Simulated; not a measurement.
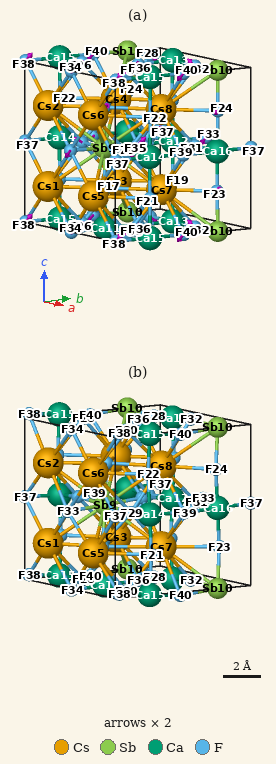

The structure of a defect cell of composition Cs$_{8}$Sb$_{2}$Ca$_{6}$F$_{24}$ before (top) and after (bottom) a relaxation, at one scale. The purple arrows give the displacements, 2 times their true length.

A ball-and-stick model of the cell of the calculation (origin shifted), seen from a free direction.

All numbers below come from an electronic-structure code, DFT, PBEsol, PAW, plane waves. Settings: plane-wave cutoff 420 eV; k-point mesh 1 × 1 × 1; mesh shifted by (0.25, 0.25, 0.25); no spin polarisation; atoms relaxed in a fixed cell; force threshold 0.03 eV/Å; at most 80 steps.

**Describe what moved and what it gained.**

An F atom moves most: 0.37 Å along [2 1 2]. Largest moves by element: F 0.37 Å, Cs 0.07 Å, Ca 0.05 Å, Sb 0.04 Å. The cell doesn't change. Near-neighbour distances that change, for instance: Cs–F 3.133 → 3.552 Å, Cs–F 3.164 → 3.555 Å, Cs–F 3.140 → 3.521 Å, Cs–F 3.202 → 2.845 Å. Among the angles between lasting bonds that change: Sb–F–Ca 179.6° → 161.5°, Sb–F–Ca 179.6° → 163.6°, Sb–F–Ca 179.4° → 163.5°. After 11 geometry steps the energy has fallen by 1.748 eV per cell of the calculation. The largest force component goes from 1.1 to 0.016 eV/Å.

Timing: a run of the PBEsol relaxation behind this (40 atoms in its input) took 34 s of wall time on 8 threads of Intel Xeon 6975P-C. Command: `dft run in.yaml --threads 8 --pin off --max-ram 13300MiB --runs-dir r --events-out ev --progress --plain`. The host was shared with other jobs. The program was a development build.
